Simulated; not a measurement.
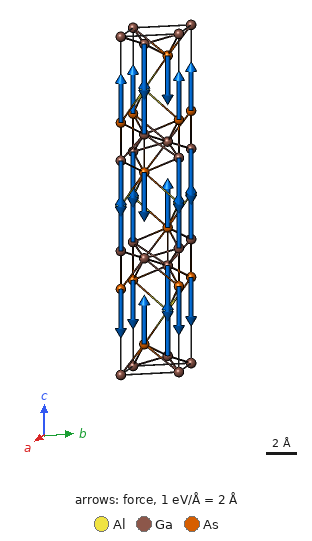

Starting geometry of crystalline AlGa3As2 (a generated structure, set up in R-3m) (coarse preliminary run) with the computed forces as blue arrows. The picture is a ball-and-stick view of the conventional cell (3 times the calculation's cell), seen slightly off an axis. Lengths and directions refer to the drawn axes.

These are results of DFT PBE, scalar-relativistic, plane waves, PAW, not measurements. Settings: plane-wave cutoff 420 eV; k-point mesh 6 × 6 × 6; occupations gaussian; smearing width 0.1 eV; no spin polarisation; cell and atoms relaxed; force threshold 0.04 eV/Å; at most 70 steps.

**What follows when this structure is relaxed?**

It isn't relaxed: the largest force vector, on Ga atoms, is 1.93 eV/Å. The atoms end up moving mostly along the starting forces (cosine between the two patterns 0.98). The largest moves relative to the cell, 0.96 Å, are those of As atoms. By element the largest moves are As 0.96 Å, Ga 0.74 Å. Al stays in place. The volume changes by +4.9 %, with a = b 4.143 → 3.899 Å (−5.9 %), c 23.158 → 27.439 Å (+18.5 %). Near-neighbour distances that change, for instance: As–Ga 2.604 → 4.784 Å, Ga–Ga 2.842 → 3.986 Å, As–Ga 3.016 → 3.863 Å, Al–As 3.133 → 2.669 Å. Near contacts open: As–Ga (2.60 → 4.78 Å). Bond angles that change, for instance: Ga–Ga–Ga 111.1° → 88.7°, Ga–Ga–Ga 68.9° → 91.3°, Ga–Ga–As 71.9° → 89.4°. The space group stays R-3m (No. 166). Over 10 accepted moves (13 points after the start) the energy falls by 3.473 eV per cell of the calculation. Largest force component: 1.9 eV/Å at the start, 0.0064 eV/Å at the end. The pressure goes from 14.56 to 0.04 GPa. The line search rejected the trial step at point 9 of the run, counted from 0. At 2 points the geometry stayed and the basis and grid were re-selected for the new cell (energy shift of 24.3 meV per cell of the calculation at most each time). The run took 2.8 min on 1 thread of AMD EPYC 7R43 64-Core Processor (Zen 3), on a shared host, peak memory 0.53 GiB.
